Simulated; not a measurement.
System: Mg₂Zr, space group Fm-3m, 3 atoms in the cell, a structure borrowed from another compound.

Space group Fm-3m (No. 225). a = 5.571 Å, b = 5.571 Å, c = 5.571 Å, α = 90.00°, β = 90.00°, γ = 90.00°
| atom | site | symmetry | x | y | z |
| --- | --- | --- | --- | --- | --- |
| Zr | 4a | m-3m | 0.0000 | 0.0000 | 0.0000 |
| Mg | 8c | -43m | 0.2500 | 0.7500 | 0.7500 |

Computed with an electronic-structure code: DFT with r2SCAN, PAW plane waves, no spin polarisation, 10×10×10 k mesh, Fermi-Dirac smearing of 0.1 eV.

What will the band structure and density of states look like? The path is Γ–X–U–K–Γ–L–W–X.

A metal: 2 bands cross the Fermi level along this path. Bands cross the Fermi level on Γ–X, U–K, K–Γ and W–X, and not on X–U, Γ–L and L–W. At L the nearest levels lie 1.32 eV below and 1.77 eV above the Fermi level. The density of states at the Fermi level is about 1.6 per eV and cell (mean within 0.25 eV), or 0.53 per atom.

The structure was built from a prototype or by substitution, so it need not be a known phase. The cell is at 73 GPa in this functional.

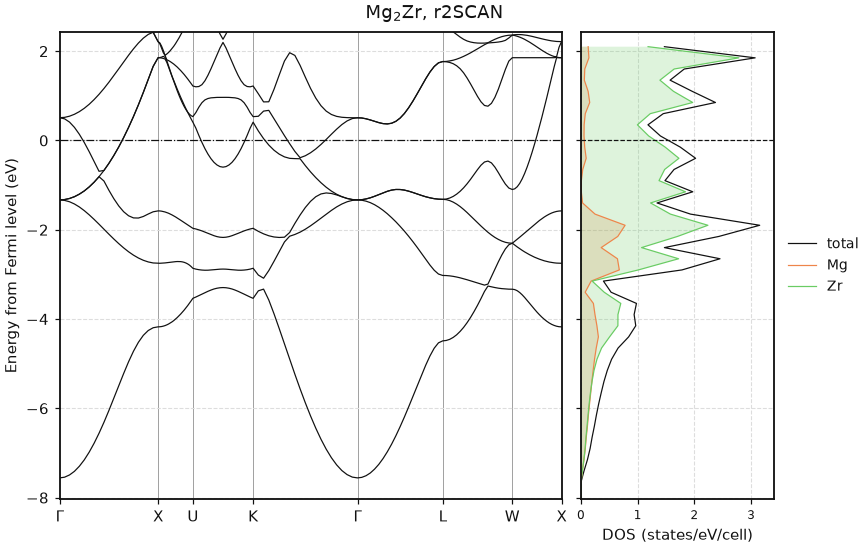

Band structure and density of states. Energies are counted from the Fermi level. The path runs straight from each named point to the next. The partial curves are projected on Löwdin-orthogonalised atomic shells.

The run behind this (3 atoms in its input) took 33 s on one thread of Arm Neoverse V1, with a peak memory of 0.46 GiB. Launch command: `dft run input.yaml --threads 1 --pin off --max-ram 2560MiB --backend cpu --events-out ev --progress --plain --runs-dir out`. The host was shared, so the time is rough. The program was a development build.
